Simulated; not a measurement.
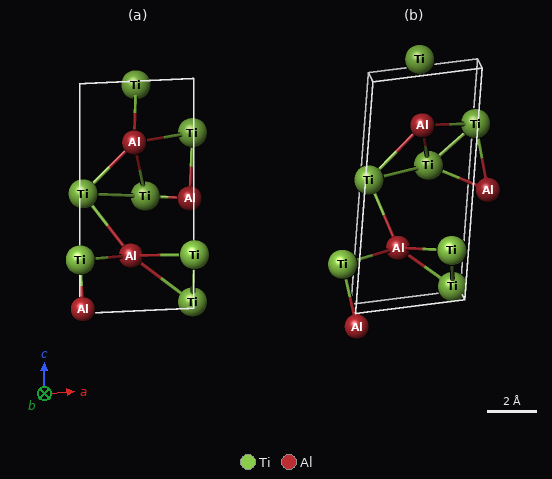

The structure of crystalline Ti₃Al₂ (a generated structure, set up in P1) (coarse preliminary run) before (left) and after (right) a relaxation, at one scale.

Style: ball-and-stick. Shown: the cell of the calculation, along the b axis.

These are results of an electronic-structure code, DFT PBE, scalar-relativistic, plane waves, PAW, not measurements. Settings: plane-wave cutoff 420 eV; k-point mesh 6 × 6 × 4; occupations gaussian; smearing width 0.2 eV; no spin polarisation; cell and atoms relaxed; force threshold 0.025 eV/Å; at most 60 steps.

What changed between the two?

The run was cut off at its time limit before the relaxation converged, so the last structure is only a point on the way. The largest move relative to the cell is that of an Al atom, 1.05 Å roughly along [3 1 −1]. By element the largest moves are Al 1.05 Å, Ti 0.76 Å. Cell: a 4.701 → 4.530 Å (−3.6 %), b 4.622 → 4.623 Å (0.0 %), c 9.445 → 9.563 Å (+1.2 %), α 91.4° → 82.1°, β 87.3° → 78.7°, γ 90.6° → 94.6°. Volume −5.6 %. Near-neighbour distances that change, for instance: Al–Al 4.144 → 2.603 Å, Al–Al 3.921 → 2.546 Å, Ti–Ti 3.644 → 2.797 Å, Al–Ti 1.831 → 2.649 Å. New bonds form, among them: Al–Ti (3.45 → 2.76 Å), Ti–Ti (3.25 → 2.60 Å), Ti–Ti (3.44 → 2.76 Å), Ti–Ti (3.64 → 2.80 Å). Among the angles between lasting bonds that change: Ti–Al–Ti 92.9° → 145.2°, Al–Ti–Al 178.0° → 137.9°, Ti–Al–Ti 172.6° → 134.1°. The space group stays P1 (No. 1). After 9 geometry steps the energy has fallen by 896 meV per atom. Largest force component: 13 eV/Å at the start, 0.62 eV/Å at the end. Pressure: 6.90 GPa at the start and −0.37 GPa at the end.

Run time: the PBE cell relaxation behind this (10 atoms in its input) was stopped at its time limit after 9.6 min of wall time on one thread of Intel Xeon at 2.6 GHz (Ice Lake), with a peak memory of 0.87 GiB. Command: `dft run input.yaml --threads 1 --pin off --max-ram 2560MiB --backend cpu --events-out ev --progress --plain --runs-dir out`. The host was shared, so the time is rough. The program was a development build.
